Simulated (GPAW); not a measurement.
## Run report: CH4AlFS, property calculation

System: CH4AlFS.
Method: PBE/dzp, scalar-relativistic datasets (GPAW 26.7.0).

The geometry comes from this level: PBE0-D4/def2-TZVP.

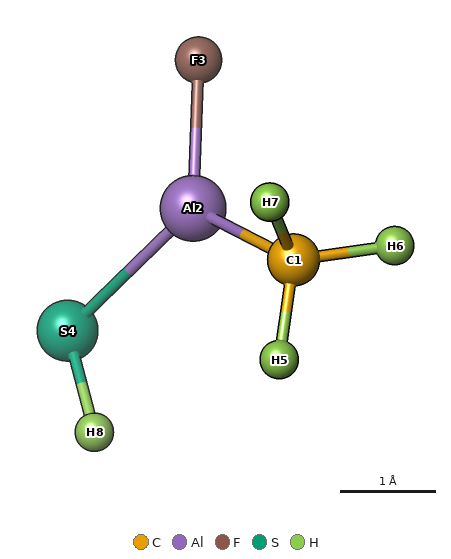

Figure 1. The input geometry (ball-and-stick view, seen at a tilt; atoms are numbered from 1 in the order of the input). Sticks mark near contacts. Bond lengths as drawn: Al–C 1.93 Å, Al–F 1.65 Å, Al–S 2.18 Å, C–H 1.09 Å and H–S 1.34 Å.

Input file (calc.py)
```python
import numpy as np
from ase.io import read
from ase.units import Debye
from gpaw import GPAW

# Geometry
atoms = read('run.xyz')
atoms.center(vacuum=4.5)

# DFT calculator
dft = GPAW(mode='lcao',
           basis='dzp',
           h=0.22,
           xc='PBE',
           maxiter=100,
           symmetry='off',
           txt='run.txt')
atoms.calc = dft

energy = atoms.get_potential_energy()
print(f'Energy: {energy:.5f} eV')
forces = atoms.get_forces()
print('Forces (eV/Ang)')
for symbol, f in zip(atoms.symbols, forces):
    print(f'{symbol:2} {f[0]:9.4f} {f[1]:9.4f} {f[2]:9.4f}')
dipole = atoms.get_dipole_moment() / Debye
print(f'Dipole = {np.linalg.norm(dipole):.3f} D')
homo, lumo = dft.get_homo_lumo()
print(f'HOMO: {homo:.3f} eV')
print(f'LUMO                    {lumo:.3f} eV')
print(f'Gap: {lumo - homo:.3f} eV')
```

File run.xyz
```
8

C     -0.164800     1.144700    -0.030300
Al     0.702600    -0.583900    -0.058200
F      2.341300    -0.684100    -0.222200
S     -0.295900    -2.510100     0.113800
H     -1.250400     1.067300     0.056300
H      0.201100     1.741800     0.810100
H      0.065400     1.703100    -0.942200
H     -1.507100    -1.935800     0.216800
```

Machine: 1 thread of Arm Neoverse V1, 24 GiB of memory available, shared host.

Command:
```bash
python3 -u calc.py | tee calc.out
```

The program's output
```
Energy: -35.39248 eV
Forces (eV/Ang)
C     0.2487   -0.5070   -0.0076
Al   -1.0214    0.2467    0.0987
F     1.2130   -0.3142    0.1826
S     0.4655   -0.6493   -0.0256
H    -0.6920   -0.0376    0.0869
H     0.2404    0.4222    0.5095
H     0.1307    0.3217   -0.5451
H    -0.6135    0.3088    0.0273
Dipole = 2.472 D
HOMO: -6.386 eV
LUMO                    -0.992 eV
Gap: 5.394 eV
```

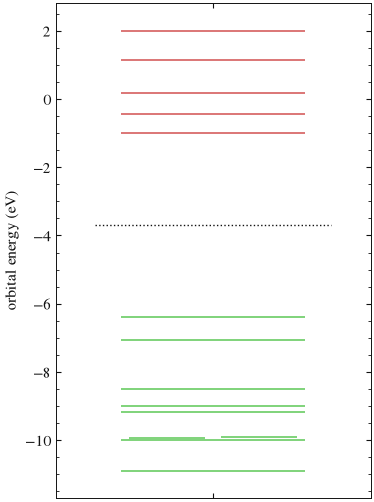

Figure 2. Orbital energies near the frontier; the dotted line parts filled from empty levels, and levels within 0.02 eV of each other stand side by side. Highest filled −6.39 eV, lowest empty −0.99 eV, 5.40 eV apart.

Results in brief

| quantity | value |
| --- | --- |
| outcome | converged |
| energy relative to the program's reference atoms | −35.3925 eV |
| basis functions | 72 |
| largest force | 1.266 eV/Å |
| HOMO | −6.39 eV |
| LUMO | −0.99 eV |
| dipole moment | 2.47 D |
| wall time | 8.4 s |
| peak memory | 0.47 GiB |

On so coarse a grid the energy depends on the position of the molecule, which gives spurious forces.
